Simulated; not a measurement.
**Run report: SiPH3Cl3F, molecular dynamics (part 1 of 3)**

SiPH3Cl3F, computed with RKS PBE0/def2-SVP.

It belongs to a series of runs on one base structure; here: dynamics from the highest image of the converged band. Figures and captions count atoms from 1; the log counts them from 0 in places.

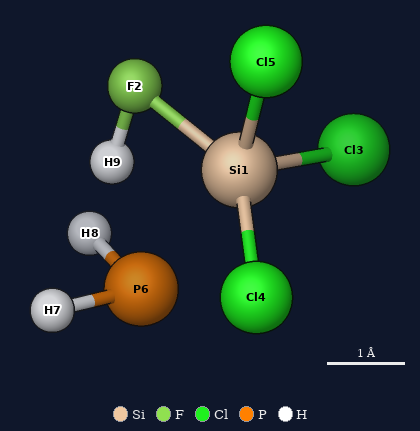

Figure 1. The input geometry (ball-and-stick view, seen at a tilt; atoms are numbered from 1 in the order of the input).

**The input**
```yaml
crystal:
  periodic: [false, false, false]
  atoms:
    - { symbol: Si, position_ang: [-0.293206, -0.192622, -0.175597] }
    - { symbol: F, position_ang: [-0.528688, -1.517334, 1.112764] }
    - { symbol: Cl, position_ang: [1.15972, 1.020992, 0.604617] }
    - { symbol: Cl, position_ang: [-1.361817, 0.641589, -1.760073] }
    - { symbol: Cl, position_ang: [0.734005, -1.610853, -1.288545] }
    - { symbol: P, position_ang: [-2.112994, 0.794813, 1.229077] }
    - { symbol: H, position_ang: [-3.25768, 0.023817, 0.870479] }
    - { symbol: H, position_ang: [-2.024543, 0.30591, 2.576551] }
    - { symbol: H, position_ang: [-1.352598, -0.77841, 1.405526] }
basis:
  gaussian: { orbitals: def2-SVP }
hamiltonian:
  xc: pbe0
md:
  timestep: 0.5
  n_steps: 200
  ensemble: nve
  temperature: 300.0
  initial_velocities: maxwell_boltzmann
  seed: 7559
```

Hardware: 4 threads of Intel Xeon (Emerald Rapids), 192 GiB of memory available, shared host.

Launch command:
```bash
dft run input.yaml --threads 4 --pin off --max-ram 5120MiB --backend cpu --events-out ev --progress --plain --runs-dir out
```

**The program's output**
```
Engine: dft, x86_64-unknown-linux-gnu
Functional definition: PBE0
  parameter a = 0.25
  parameter kappa = 0.804
  parameter beta = 0.06672455060314922
  exchange = (1 - a)*pbe_x(kappa = kappa, mu = beta*pi^2/3) + a*exact_x
  correlation = pbe_c(beta = beta)
1174 factors; integrals over basis functions are off by at most 2.9e-4 eV
mean field evaluation 1: about -57460.1328 eV, gradient 2.8e1 eV
mean field evaluation 2: about -57458.7108 eV, gradient 4.0e1 eV
mean field evaluation 4: about -57461.6947 eV, gradient 1.4e0 eV
mean field evaluation 8: about -57461.7010 eV, gradient 1.5e-2 eV
mean field -57461.70101152 eV, -2111.6785632335 hartree, gradient 4.9e-5 eV, S^2 0.000000; 0 other end points of the search recorded, 0 dependent functions left out
the calculation of the forces begins
reference -57461.70103400 eV, -2111.6785640597 hartree; 46, 46 occupied and 73, 73 virtual orbitals, 1174 factors
md step     0: t =     0.00 fs  T =   300.0 K  F+E_penalty+E_count = -57461.70101152 eV  E_kin = 0.271446 eV  conserved = -57461.42956552 eV  (24 SCF iters)
these checks for a lower state are left out or cut short: starts, cluster_reference, orbital_swaps, neighbouring_geometries, increment
1174 factors; integrals over basis functions are off by at most 2.9e-4 eV
mean field evaluation 16: about -57461.6967 eV, gradient 2.4e-3 eV
mean field -57461.69912957 eV, -2111.6784940730 hartree, gradient 6.8e-5 eV, S^2 0.000000; 0 other end points of the search recorded, 0 dependent functions left out
the calculation of the forces begins
reference -57461.69915207 eV, -2111.6784949001 hartree; 46, 46 occupied and 73, 73 virtual orbitals, 1174 factors
md step     1: t =     0.50 fs  T =   297.9 K  F+E_penalty+E_count = -57461.69912957 eV  E_kin = 0.269583 eV  conserved = -57461.42954632 eV  (26 SCF iters)
[... from here on the SCF iterations and repeated set-up lines of each step are left out, up to the last step ...]
md step     2: t =     1.00 fs  T =   292.9 K  F+E_penalty+E_count = -57461.69450961 eV  E_kin = 0.265003 eV  conserved = -57461.42950665 eV  (26 SCF iters)
md step     3: t =     1.50 fs  T =   285.5 K  F+E_penalty+E_count = -57461.68776774 eV  E_kin = 0.258314 eV  conserved = -57461.42945403 eV  (26 SCF iters)
md step     4: t =     2.00 fs  T =   276.7 K  F+E_penalty+E_count = -57461.67973499 eV  E_kin = 0.250338 eV  conserved = -57461.42939658 eV  (26 SCF iters)
md step     5: t =     2.50 fs  T =   267.4 K  F+E_penalty+E_count = -57461.67132144 eV  E_kin = 0.241979 eV  conserved = -57461.42934269 eV  (31 SCF iters)
md step     6: t =     3.00 fs  T =   258.7 K  F+E_penalty+E_count = -57461.66338919 eV  E_kin = 0.234090 eV  conserved = -57461.42929901 eV  (31 SCF iters)
md step     7: t =     3.50 fs  T =   251.3 K  F+E_penalty+E_count = -57461.65664829 eV  E_kin = 0.227379 eV  conserved = -57461.42926960 eV  (31 SCF iters)
md step     8: t =     4.00 fs  T =   245.7 K  F+E_penalty+E_count = -57461.65158388 eV  E_kin = 0.222326 eV  conserved = -57461.42925746 eV  (31 SCF iters)
md step     9: t =     4.50 fs  T =   242.2 K  F+E_penalty+E_count = -57461.64841208 eV  E_kin = 0.219149 eV  conserved = -57461.42926332 eV  (31 SCF iters)
md step    10: t =     5.00 fs  T =   240.7 K  F+E_penalty+E_count = -57461.64707015 eV  E_kin = 0.217784 eV  conserved = -57461.42928581 eV  (31 SCF iters)
md step    11: t =     5.50 fs  T =   240.8 K  F+E_penalty+E_count = -57461.64724112 eV  E_kin = 0.217920 eV  conserved = -57461.42932139 eV  (31 SCF iters)
md step    12: t =     6.00 fs  T =   242.1 K  F+E_penalty+E_count = -57461.64841407 eV  E_kin = 0.219050 eV  conserved = -57461.42936410 eV  (31 SCF iters)
md step    13: t =     6.50 fs  T =   243.8 K  F+E_penalty+E_count = -57461.64998088 eV  E_kin = 0.220575 eV  conserved = -57461.42940634 eV  (31 SCF iters)
md step    14: t =     7.00 fs  T =   245.3 K  F+E_penalty+E_count = -57461.65136222 eV  E_kin = 0.221923 eV  conserved = -57461.42943879 eV  (31 SCF iters)
md step    15: t =     7.50 fs  T =   246.1 K  F+E_penalty+E_count = -57461.65215261 eV  E_kin = 0.222700 eV  conserved = -57461.42945226 eV  (31 SCF iters)
md step    16: t =     8.00 fs  T =   246.3 K  F+E_penalty+E_count = -57461.65226014 eV  E_kin = 0.222820 eV  conserved = -57461.42944033 eV  (27 SCF iters)
md step    17: t =     8.50 fs  T =   246.0 K  F+E_penalty+E_count = -57461.65200555 eV  E_kin = 0.222605 eV  conserved = -57461.42940011 eV  (31 SCF iters)
md step    18: t =     9.00 fs  T =   246.3 K  F+E_penalty+E_count = -57461.65215000 eV  E_kin = 0.222814 eV  conserved = -57461.42933597 eV  (31 SCF iters)
md step    19: t =     9.50 fs  T =   248.2 K  F+E_penalty+E_count = -57461.65381864 eV  E_kin = 0.224559 eV  conserved = -57461.42925925 eV  (31 SCF iters)
md step    20: t =    10.00 fs  T =   253.2 K  F+E_penalty+E_count = -57461.65831923 eV  E_kin = 0.229133 eV  conserved = -57461.42918583 eV  (31 SCF iters)
md step    21: t =    10.50 fs  T =   262.8 K  F+E_penalty+E_count = -57461.66688881 eV  E_kin = 0.237756 eV  conserved = -57461.42913255 eV  (31 SCF iters)
md step    22: t =    11.00 fs  T =   277.8 K  F+E_penalty+E_count = -57461.68043022 eV  E_kin = 0.251318 eV  conserved = -57461.42911236 eV  (31 SCF iters)
md step    23: t =    11.50 fs  T =   298.6 K  F+E_penalty+E_count = -57461.69931247 eV  E_kin = 0.270182 eV  conserved = -57461.42913055 eV  (31 SCF iters)
md step    24: t =    12.00 fs  T =   325.0 K  F+E_penalty+E_count = -57461.72329052 eV  E_kin = 0.294107 eV  conserved = -57461.42918365 eV  (31 SCF iters)
md step    25: t =    12.50 fs  T =   356.2 K  F+E_penalty+E_count = -57461.75156080 eV  E_kin = 0.322299 eV  conserved = -57461.42926150 eV  (31 SCF iters)
md step    26: t =    13.00 fs  T =   390.8 K  F+E_penalty+E_count = -57461.78292459 eV  E_kin = 0.353575 eV  conserved = -57461.42934930 eV  (31 SCF iters)
md step    27: t =    13.50 fs  T =   427.2 K  F+E_penalty+E_count = -57461.81601371 eV  E_kin = 0.386580 eV  conserved = -57461.42943349 eV  (31 SCF iters)
md step    28: t =    14.00 fs  T =   464.2 K  F+E_penalty+E_count = -57461.84951685 eV  E_kin = 0.420015 eV  conserved = -57461.42950199 eV  (31 SCF iters)
md step    29: t =    14.50 fs  T =   500.5 K  F+E_penalty+E_count = -57461.88237254 eV  E_kin = 0.452826 eV  conserved = -57461.42954651 eV  (31 SCF iters)
md step    30: t =    15.00 fs  T =   535.3 K  F+E_penalty+E_count = -57461.91389996 eV  E_kin = 0.484336 eV  conserved = -57461.42956369 eV  (31 SCF iters)
md step    31: t =    15.50 fs  T =   568.4 K  F+E_penalty+E_count = -57461.94385618 eV  E_kin = 0.514302 eV  conserved = -57461.42955450 eV  (31 SCF iters)
md step    32: t =    16.00 fs  T =   600.0 K  F+E_penalty+E_count = -57461.97242213 eV  E_kin = 0.542899 eV  conserved = -57461.42952337 eV  (31 SCF iters)
md step    33: t =    16.50 fs  T =   630.7 K  F+E_penalty+E_count = -57462.00012896 eV  E_kin = 0.570651 eV  conserved = -57461.42947818 eV  (31 SCF iters)
md step    34: t =    17.00 fs  T =   661.2 K  F+E_penalty+E_count = -57462.02773822 eV  E_kin = 0.598311 eV  conserved = -57461.42942740 eV  (27 SCF iters)
md step    35: t =    17.50 fs  T =   692.6 K  F+E_penalty+E_count = -57462.05610179 eV  E_kin = 0.626722 eV  conserved = -57461.42938000 eV  (31 SCF iters)
md step    36: t =    18.00 fs  T =   725.8 K  F+E_penalty+E_count = -57462.08601777 eV  E_kin = 0.656673 eV  conserved = -57461.42934445 eV  (31 SCF iters)
md step    37: t =    18.50 fs  T =   761.2 K  F+E_penalty+E_count = -57462.11809901 eV  E_kin = 0.688773 eV  conserved = -57461.42932645 eV  (31 SCF iters)
md step    38: t =    19.00 fs  T =   799.4 K  F+E_penalty+E_count = -57462.15267317 eV  E_kin = 0.723343 eV  conserved = -57461.42933056 eV  (31 SCF iters)
md step    39: t =    19.50 fs  T =   840.3 K  F+E_penalty+E_count = -57462.18971711 eV  E_kin = 0.760359 eV  conserved = -57461.42935800 eV  (31 SCF iters)
md step    40: t =    20.00 fs  T =   883.5 K  F+E_penalty+E_count = -57462.22884025 eV  E_kin = 0.799434 eV  conserved = -57461.42940645 eV  (30 SCF iters)
md step    41: t =    20.50 fs  T =   928.2 K  F+E_penalty+E_count = -57462.26932223 eV  E_kin = 0.839852 eV  conserved = -57461.42947060 eV  (30 SCF iters)
md step    42: t =    21.00 fs  T =   973.3 K  F+E_penalty+E_count = -57462.31020538 eV  E_kin = 0.880664 eV  conserved = -57461.42954125 eV  (30 SCF iters)
md step    43: t =    21.50 fs  T =  1017.7 K  F+E_penalty+E_count = -57462.35044126 eV  E_kin = 0.920834 eV  conserved = -57461.42960705 eV  (30 SCF iters)
md step    44: t =    22.00 fs  T =  1060.3 K  F+E_penalty+E_count = -57462.38907206 eV  E_kin = 0.959416 eV  conserved = -57461.42965585 eV  (30 SCF iters)
md step    45: t =    22.50 fs  T =  1100.5 K  F+E_penalty+E_count = -57462.42541875 eV  E_kin = 0.995742 eV  conserved = -57461.42967711 eV  (30 SCF iters)
md step    46: t =    23.00 fs  T =  1137.9 K  F+E_penalty+E_count = -57462.45923739 eV  E_kin = 1.029572 eV  conserved = -57461.42966550 eV  (30 SCF iters)
md step    47: t =    23.50 fs  T =  1172.8 K  F+E_penalty+E_count = -57462.49080018 eV  E_kin = 1.061178 eV  conserved = -57461.42962243 eV  (30 SCF iters)
md step    48: t =    24.00 fs  T =  1206.1 K  F+E_penalty+E_count = -57462.52087342 eV  E_kin = 1.091317 eV  conserved = -57461.42955612 eV  (30 SCF iters)
md step    49: t =    24.50 fs  T =  1239.0 K  F+E_penalty+E_count = -57462.55058549 eV  E_kin = 1.121105 eV  conserved = -57461.42948047 eV  (24 SCF iters)
md step    50: t =    25.00 fs  T =  1272.9 K  F+E_penalty+E_count = -57462.58120343 eV  E_kin = 1.151789 eV  conserved = -57461.42941436 eV  (25 SCF iters)
md step    51: t =    25.50 fs  T =  1309.1 K  F+E_penalty+E_count = -57462.61384912 eV  E_kin = 1.184473 eV  conserved = -57461.42937616 eV  (25 SCF iters)
md step    52: t =    26.00 fs  T =  1348.2 K  F+E_penalty+E_count = -57462.64921375 eV  E_kin = 1.219834 eV  conserved = -57461.42937997 eV  (25 SCF iters)
md step    53: t =    26.50 fs  T =  1390.2 K  F+E_penalty+E_count = -57462.68733688 eV  E_kin = 1.257904 eV  conserved = -57461.42943280 eV  (25 SCF iters)
md step    54: t =    27.00 fs  T =  1434.5 K  F+E_penalty+E_count = -57462.72751752 eV  E_kin = 1.297989 eV  conserved = -57461.42952839 eV  (25 SCF iters)
md step    55: t =    27.50 fs  T =  1479.6 K  F+E_penalty+E_count = -57462.76841945 eV  E_kin = 1.338772 eV  conserved = -57461.42964784 eV  (24 SCF iters)
md step    56: t =    28.00 fs  T =  1523.6 K  F+E_penalty+E_count = -57462.80836511 eV  E_kin = 1.378601 eV  conserved = -57461.42976418 eV  (24 SCF iters)
md step    57: t =    28.50 fs  T =  1564.8 K  F+E_penalty+E_count = -57462.84574554 eV  E_kin = 1.415894 eV  conserved = -57461.42985170 eV  (25 SCF iters)
md step    58: t =    29.00 fs  T =  1602.0 K  F+E_penalty+E_count = -57462.87941779 eV  E_kin = 1.449525 eV  conserved = -57461.42989239 eV  (25 SCF iters)
md step    59: t =    29.50 fs  T =  1634.7 K  F+E_penalty+E_count = -57462.90897447 eV  E_kin = 1.479093 eV  conserved = -57461.42988151 eV  (24 SCF iters)
md step    60: t =    30.00 fs  T =  1663.3 K  F+E_penalty+E_count = -57462.93481458 eV  E_kin = 1.504988 eV  conserved = -57461.42982622 eV  (24 SCF iters)
md step    61: t =    30.50 fs  T =  1689.0 K  F+E_penalty+E_count = -57462.95802660 eV  E_kin = 1.528284 eV  conserved = -57461.42974266 eV  (24 SCF iters)
md step    62: t =    31.00 fs  T =  1713.6 K  F+E_penalty+E_count = -57462.98013744 eV  E_kin = 1.550488 eV  conserved = -57461.42964958 eV  (25 SCF iters)
md step    63: t =    31.50 fs  T =  1738.7 K  F+E_penalty+E_count = -57463.00280818 eV  E_kin = 1.573243 eV  conserved = -57461.42956557 eV  (24 SCF iters)
md step    64: t =    32.00 fs  T =  1766.1 K  F+E_penalty+E_count = -57463.02753862 eV  E_kin = 1.598034 eV  conserved = -57461.42950433 eV  (24 SCF iters)
md step    65: t =    32.50 fs  T =  1797.0 K  F+E_penalty+E_count = -57463.05543672 eV  E_kin = 1.625961 eV  conserved = -57461.42947559 eV  (25 SCF iters)
md step    66: t =    33.00 fs  T =  1832.0 K  F+E_penalty+E_count = -57463.08707001 eV  E_kin = 1.657588 eV  conserved = -57461.42948191 eV  (25 SCF iters)
md step    67: t =    33.50 fs  T =  1871.0 K  F+E_penalty+E_count = -57463.12241579 eV  E_kin = 1.692895 eV  conserved = -57461.42952085 eV  (25 SCF iters)
md step    68: t =    34.00 fs  T =  1913.4 K  F+E_penalty+E_count = -57463.16089993 eV  E_kin = 1.731316 eV  conserved = -57461.42958424 eV  (24 SCF iters)
md step    69: t =    34.50 fs  T =  1958.2 K  F+E_penalty+E_count = -57463.20152066 eV  E_kin = 1.771860 eV  conserved = -57461.42966019 eV  (24 SCF iters)
md step    70: t =    35.00 fs  T =  2004.0 K  F+E_penalty+E_count = -57463.24303631 eV  E_kin = 1.813301 eV  conserved = -57461.42973487 eV  (24 SCF iters)
md step    71: t =    35.50 fs  T =  2049.5 K  F+E_penalty+E_count = -57463.28418785 eV  E_kin = 1.854394 eV  conserved = -57461.42979418 eV  (24 SCF iters)
md step    72: t =    36.00 fs  T =  2093.3 K  F+E_penalty+E_count = -57463.32392096 eV  E_kin = 1.894094 eV  conserved = -57461.42982671 eV  (24 SCF iters)
md step    73: t =    36.50 fs  T =  2134.9 K  F+E_penalty+E_count = -57463.36156499 eV  E_kin = 1.931739 eV  conserved = -57461.42982593 eV  (23 SCF iters)
md step    74: t =    37.00 fs  T =  2174.1 K  F+E_penalty+E_count = -57463.39693206 eV  E_kin = 1.967139 eV  conserved = -57461.42979303 eV  (24 SCF iters)
md step    75: t =    37.50 fs  T =  2211.0 K  F+E_penalty+E_count = -57463.43030591 eV  E_kin = 2.000570 eV  conserved = -57461.42973547 eV  (23 SCF iters)
md step    76: t =    38.00 fs  T =  2246.5 K  F+E_penalty+E_count = -57463.46232712 eV  E_kin = 2.032661 eV  conserved = -57461.42966645 eV  (24 SCF iters)
md step    77: t =    38.50 fs  T =  2281.3 K  F+E_penalty+E_count = -57463.49380079 eV  E_kin = 2.064200 eV  conserved = -57461.42960070 eV  (29 SCF iters)
md step    78: t =    39.00 fs  T =  2316.4 K  F+E_penalty+E_count = -57463.52547960 eV  E_kin = 2.095928 eV  conserved = -57461.42955205 eV  (29 SCF iters)
md step    79: t =    39.50 fs  T =  2352.2 K  F+E_penalty+E_count = -57463.55786763 eV  E_kin = 2.128337 eV  conserved = -57461.42953017 eV  (29 SCF iters)
md step    80: t =    40.00 fs  T =  2388.9 K  F+E_penalty+E_count = -57463.59108139 eV  E_kin = 2.161541 eV  conserved = -57461.42954085 eV  (29 SCF iters)
md step    81: t =    40.50 fs  T =  2426.1 K  F+E_penalty+E_count = -57463.62477814 eV  E_kin = 2.195193 eV  conserved = -57461.42958507 eV  (29 SCF iters)
md step    82: t =    41.00 fs  T =  2462.9 K  F+E_penalty+E_count = -57463.65816312 eV  E_kin = 2.228506 eV  conserved = -57461.42965758 eV  (29 SCF iters)
md step    83: t =    41.50 fs  T =  2498.1 K  F+E_penalty+E_count = -57463.69009176 eV  E_kin = 2.260347 eV  conserved = -57461.42974492 eV  (29 SCF iters)
md step    84: t =    42.00 fs  T =  2530.3 K  F+E_penalty+E_count = -57463.71927550 eV  E_kin = 2.289446 eV  conserved = -57461.42982951 eV  (29 SCF iters)
md step    85: t =    42.50 fs  T =  2558.1 K  F+E_penalty+E_count = -57463.74455296 eV  E_kin = 2.314653 eV  conserved = -57461.42990009 eV  (29 SCF iters)
md step    86: t =    43.00 fs  T =  2580.8 K  F+E_penalty+E_count = -57463.76511883 eV  E_kin = 2.335186 eV  conserved = -57461.42993270 eV  (29 SCF iters)
md step    87: t =    43.50 fs  T =  2598.1 K  F+E_penalty+E_count = -57463.78072652 eV  E_kin = 2.350799 eV  conserved = -57461.42992789 eV  (29 SCF iters)
md step    88: t =    44.00 fs  T =  2610.3 K  F+E_penalty+E_count = -57463.79171551 eV  E_kin = 2.361824 eV  conserved = -57461.42989190 eV  (29 SCF iters)
md step    89: t =    44.50 fs  T =  2618.3 K  F+E_penalty+E_count = -57463.79894011 eV  E_kin = 2.369101 eV  conserved = -57461.42983903 eV  (29 SCF iters)
md step    90: t =    45.00 fs  T =  2623.5 K  F+E_penalty+E_count = -57463.80358294 eV  E_kin = 2.373813 eV  conserved = -57461.42977030 eV  (29 SCF iters)
md step    91: t =    45.50 fs  T =  2627.3 K  F+E_penalty+E_count = -57463.80697442 eV  E_kin = 2.377270 eV  conserved = -57461.42970467 eV  (25 SCF iters)
md step    92: t =    46.00 fs  T =  2631.1 K  F+E_penalty+E_count = -57463.81035528 eV  E_kin = 2.380702 eV  conserved = -57461.42965287 eV  (29 SCF iters)
md step    93: t =    46.50 fs  T =  2636.0 K  F+E_penalty+E_count = -57463.81470741 eV  E_kin = 2.385085 eV  conserved = -57461.42962215 eV  (29 SCF iters)
md step    94: t =    47.00 fs  T =  2642.5 K  F+E_penalty+E_count = -57463.82063816 eV  E_kin = 2.391023 eV  conserved = -57461.42961481 eV  (29 SCF iters)
md step    95: t =    47.50 fs  T =  2651.0 K  F+E_penalty+E_count = -57463.82833557 eV  E_kin = 2.398707 eV  conserved = -57461.42962845 eV  (29 SCF iters)
md step    96: t =    48.00 fs  T =  2661.2 K  F+E_penalty+E_count = -57463.83759583 eV  E_kin = 2.407937 eV  conserved = -57461.42965845 eV  (29 SCF iters)
md step    97: t =    48.50 fs  T =  2672.6 K  F+E_penalty+E_count = -57463.84790885 eV  E_kin = 2.418213 eV  conserved = -57461.42969583 eV  (29 SCF iters)
md step    98: t =    49.00 fs  T =  2684.4 K  F+E_penalty+E_count = -57463.85859674 eV  E_kin = 2.428867 eV  conserved = -57461.42973005 eV  (29 SCF iters)
md step    99: t =    49.50 fs  T =  2695.8 K  F+E_penalty+E_count = -57463.86897645 eV  E_kin = 2.439225 eV  conserved = -57461.42975156 eV  (29 SCF iters)
md step   100: t =    50.00 fs  T =  2706.4 K  F+E_penalty+E_count = -57463.87851350 eV  E_kin = 2.448760 eV  conserved = -57461.42975318 eV  (29 SCF iters)
md step   101: t =    50.50 fs  T =  2715.7 K  F+E_penalty+E_count = -57463.88693333 eV  E_kin = 2.457201 eV  conserved = -57461.42973255 eV  (29 SCF iters)
md step   102: t =    51.00 fs  T =  2723.8 K  F+E_penalty+E_count = -57463.89426027 eV  E_kin = 2.464567 eV  conserved = -57461.42969298 eV  (29 SCF iters)
md step   103: t =    51.50 fs  T =  2731.1 K  F+E_penalty+E_count = -57463.90077610 eV  E_kin = 2.471135 eV  conserved = -57461.42964125 eV  (29 SCF iters)
md step   104: t =    52.00 fs  T =  2737.9 K  F+E_penalty+E_count = -57463.90692086 eV  E_kin = 2.477334 eV  conserved = -57461.42958637 eV  (29 SCF iters)
md step   105: t =    52.50 fs  T =  2744.9 K  F+E_penalty+E_count = -57463.91317186 eV  E_kin = 2.483638 eV  conserved = -57461.42953407 eV  (29 SCF iters)
md step   106: t =    53.00 fs  T =  2752.4 K  F+E_penalty+E_count = -57463.91995781 eV  E_kin = 2.490470 eV  conserved = -57461.42948826 eV  (29 SCF iters)
```

Timing: the PBE0/def2-SVP dynamics run behind this (9 atoms in its input) took 5.9 min (wall time) on 4 threads of Intel Xeon Platinum 8559C (Emerald Rapids). The machine was shared, so the time is rough. The program was a development build.
